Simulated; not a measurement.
Single-point calculation, with input and output: Si3H7 (charge −1)

The run: single-point calculation of Si3H7, charge −1. Method and program: CCSD(T)/def2-SVP, RHF.

The geometry was optimised with B3LYP/def2-SVP.

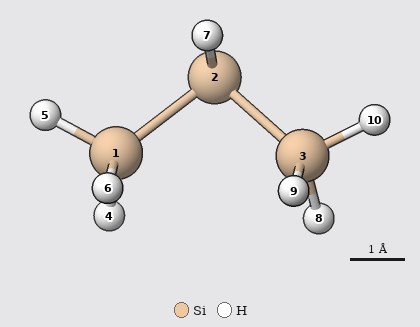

*The input geometry (ball-and-stick view, seen at a tilt; atoms are numbered from 1 in the order of the input).*

### Input
```yaml
basis:
  gaussian:
    orbitals: def2-SVP
crystal:
  periodic: [false, false, false]
  atoms:
    - {symbol: Si, position_ang: [-1.150725, 0.745923, -1.102033]}
    - {symbol: Si, position_ang: [0.799702, -0.627739, -1.142272]}
    - {symbol: Si, position_ang: [0.913245, -0.900980, 1.225677]}
    - {symbol: H, position_ang: [-2.423956, -0.034776, -0.855005]}
    - {symbol: H, position_ang: [-1.414654, 1.393860, -2.446679]}
    - {symbol: H, position_ang: [-1.288076, 1.916653, -0.146706]}
    - {symbol: H, position_ang: [1.753228, 0.584465, -1.130363]}
    - {symbol: H, position_ang: [-0.104632, -1.886221, 1.758872]}
    - {symbol: H, position_ang: [0.770303, 0.271763, 2.177817]}
    - {symbol: H, position_ang: [2.228565, -1.513948, 1.663792]}
total_charge: -1
correlation:
  method: ccsd_t
  frozen_orbitals: {H: 0, Si: 5}
scf:
  omitted_lower_state_checks: [cluster_reference, increment]
```

Machine: 1 thread of Arm Neoverse V2, 24 GiB of memory available, shared host.

Command:
```bash
dft run job.yaml --threads 1 --pin off --max-ram 3480MiB --events-out events.jsonl --progress --plain --runs-dir runs
```

### What the program printed
```
Functional definition: HF
  name "HF"
  exchange = exact_x
  correlation = 0
these checks for a lower state are left out or cut short: cluster_reference, increment
863 factors; integrals over basis functions are off by at most 1.2e-3 eV
mean field evaluation 1: about -23688.2607 eV, gradient 1.6e1 eV
mean field evaluation 2: about -23688.2619 eV, gradient 1.6e1 eV
mean field evaluation 4: about -23689.7620 eV, gradient 1.7e0 eV
mean field evaluation 8: about -23689.7813 eV, gradient 7.3e-4 eV
mean field -23689.78126665 eV, -870.5834040387 hartree, gradient 1.3e-6 eV, S^2 0.000000; 0 other end points of the search recorded, 0 dependent functions left out
15 core orbitals not correlated: weight in the atoms' cores, before any rotation towards them, 1.000 or more for the frozen orbitals, at most 0.000 for the correlated occupied ones
reference -23689.78126665 eV, -870.5834040387 hartree; 10, 10 occupied and 64, 64 virtual orbitals, 863 factors
second order -8.70379832 eV of doubles, -0.00000000 eV of singles
cycle   1  -10.01159720 eV  change    -1.3e0 eV  update   9.2e-2
cycle   2  -10.47896425 eV  change   -4.7e-1 eV  update   3.0e-2
cycle   3  -10.50921239 eV  change   -3.0e-2 eV  update   8.5e-3
cycle   4  -10.50527965 eV  change    3.9e-3 eV  update   3.1e-3
cycle   5  -10.50406135 eV  change    1.2e-3 eV  update   9.4e-4
cycle   6  -10.50388348 eV  change    1.8e-4 eV  update   3.2e-4
cycle   7  -10.50389933 eV  change   -1.6e-5 eV  update   1.1e-4
cycle   8  -10.50392146 eV  change   -2.2e-5 eV  update   3.6e-5
cycle   9  -10.50391846 eV  change    3.0e-6 eV  update   1.2e-5
perturbative correction -0.31474321 eV, -0.0115665998 hartree
Total energy: -23700.59992832 eV, -870.9809825220 hartree
Checks for a lower state left out: cluster_reference, increment
```

### Key numbers

- outcome: converged
- total energy: −870.980983 hartree
- SCF energy: −870.583404 hartree
- MP2 energy: −870.903263 hartree
- CCSD energy: −870.969416 hartree
- correlation energy: −0.397578 hartree
- (T) correction: −0.011567 hartree
- basis functions: 89
- T1 diagnostic: 0.013
- SCF solution under orbital rotations: stable
- wall time: 3.9 s
- peak memory: 0.24 GiB
